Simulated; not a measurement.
AlFH5NO2

Input

```
crystal:
  periodic: [false, false, false]
  atoms:
    - { symbol: Al, position_ang: [0.056964, -0.290722, -0.15299] }
    - { symbol: F, position_ang: [0.064104, -0.599232, 1.503218] }
    - { symbol: "N", position_ang: [1.61963, -0.130015, -0.937499] }
    - { symbol: H, position_ang: [2.514946, -0.263847, -0.486613] }
    - { symbol: H, position_ang: [1.74893, 0.039417, -1.926806] }
    - { symbol: O, position_ang: [-1.369046, -0.338693, -1.050609] }
    - { symbol: H, position_ang: [-2.263405, -0.297567, -0.714203] }
    - { symbol: O, position_ang: [-0.134782, 2.210347, 1.42335] }
    - { symbol: H, position_ang: [0.768035, 2.540458, 1.351871] }
    - { symbol: H, position_ang: [-0.050475, 1.447954, 2.04008] }
basis:
  gaussian: { orbitals: def2-SVP }
hamiltonian:
  xc: r2scanh
relax:
  f_tol: 0.03
  max_steps: 50
output:
  orbitals: {}
```

Run with:

```sh
dft run input.yaml --threads 4 --pin off --max-ram 5120MiB --backend cpu --events-out ev --progress --plain --runs-dir out
```

The fields are those of the run's last geometry, not of the input's.

Computed with RKS r2SCANh/def2-SVP.

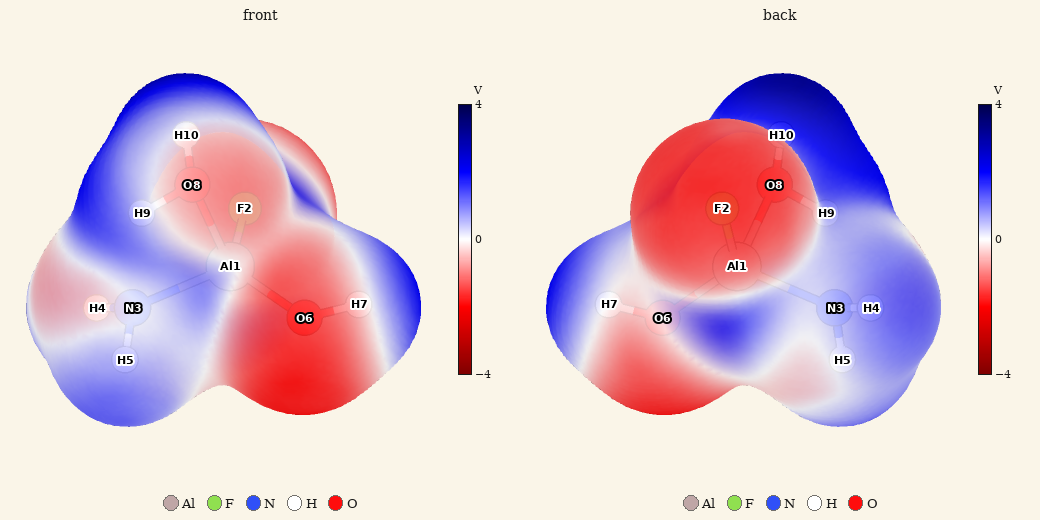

Figure 1. The molecular electrostatic potential painted on the density surface at 0.002 e/bohr³, seen from the front and from behind; red is negative and blue positive.

Question: Describe the electrostatic potential map.

Answer: The most negative region (about −1.9 V) lies over O6, the most positive (about +3.1 V) over H10. O6 is a likely acceptor of a hydrogen bond.

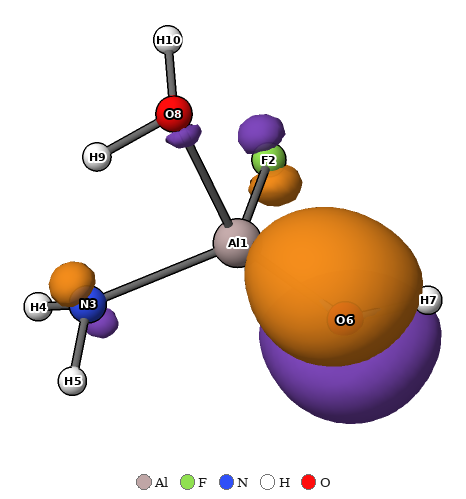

Figure 2. The HOMO−1 at ±0.15 Å⁻³ᐟ² (orange and purple are the two phases), seen across its widest extent.

Question: Describe this orbital and give its energy.

Answer: Its weight (Hirshfeld) is mainly on O6 (about 80 %); largely a lone pair of O6. Its energy is −7.63 eV.

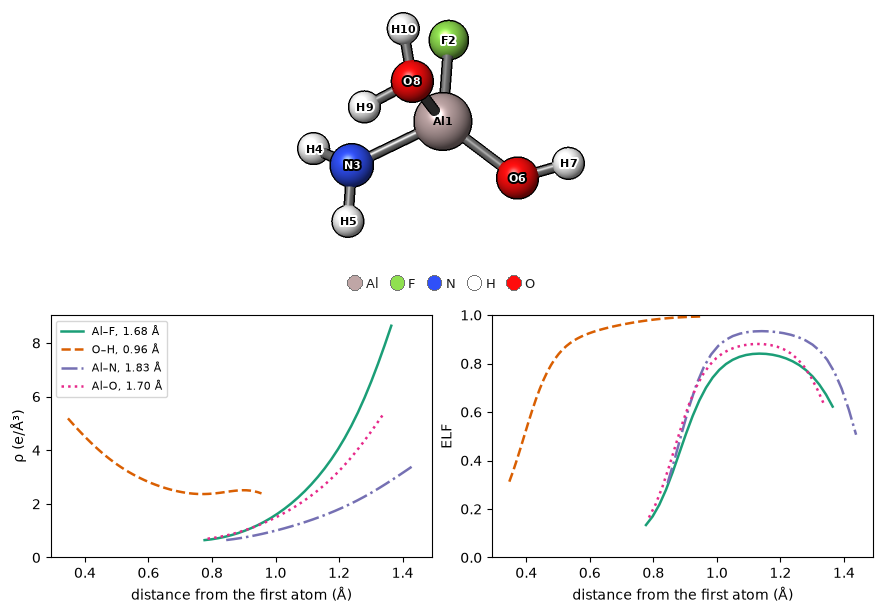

Figure 3. Total electron density and electron localisation function along straight lines between neighbouring atoms. The curves leave out the atomic cores. The structure is drawn too.

Question: What can be read from the curves?

Answer: Al–F (1.68 Å): ρ is about 0.77 e/Å³ halfway; the ELF peaks at about 0.85 in the valence shell of F, 0.5 Å from its nucleus, and is about 0.30 at the midpoint.
O–H (0.96 Å): the density is about 3.7 e/Å³ at the midpoint; the ELF climbs to about 1 towards the hydrogen, as it does in any bond to H; an ordinary covalent bond to hydrogen.
Al–N (1.83 Å): the density is about 0.77 e/Å³ at the midpoint; the ELF peaks at about 0.95 in the valence shell of N, 0.7 Å from its nucleus, and is about 0.60 at the midpoint.
Al–O (1.70 Å): ρ at the midpoint is about 0.84 e/Å³; the ELF peaks at about 0.90 in the valence shell of O, 0.6 Å from its nucleus, and is about 0.40 at the midpoint.

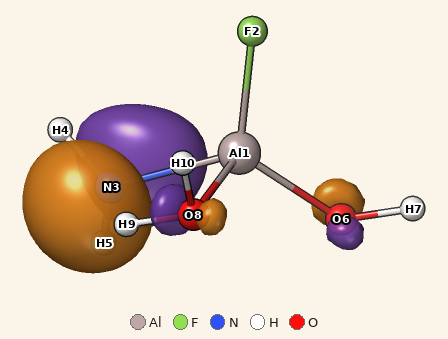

Figure 4. The HOMO at ±0.2 Å⁻³ᐟ² (orange and purple are the two phases), seen from one side.

Question: Describe this orbital and give its energy.

Answer: Its weight (Hirshfeld) is mainly on N3 (about 70 %); largely a lone pair of N3. Its energy is −6.61 eV.

The r2SCANh/def2-SVP relaxation behind this (10 atoms in its input) needed 38 s (wall time) on 4 threads of Arm Neoverse V2, with a peak memory of 0.23 GiB. The host was shared, so the time is rough. The program was a development build.
